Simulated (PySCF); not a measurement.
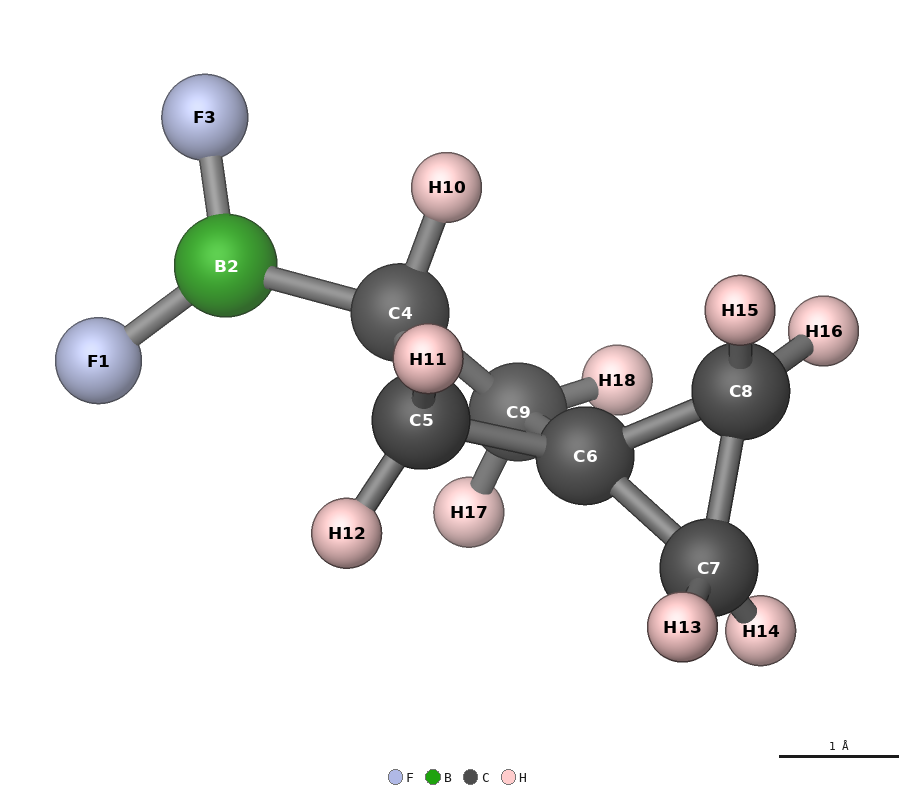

Numbered structure. Geometry: a frame of a GFN2-xTB molecular-dynamics simulation, not a minimum.

List the bonds and their lengths. Leave out bonds to hydrogen.

```tsv
bond	length (Å)	order
F1–B2	1.372	single
B2–F3	1.283	single
B2–C4	1.698	single
C4–C5	1.571	single
C4–C9	1.471	single
C5–C6	1.528	single
C6–C7	1.499	single
C6–C8	1.479	single
C6–C9	1.539	single
C7–C8	1.520	single
```

Cost: the PBE0/pcSseg-1 NMR shielding run behind this (18 atoms in its input) took 84 s of wall time on one thread (processor not recorded).
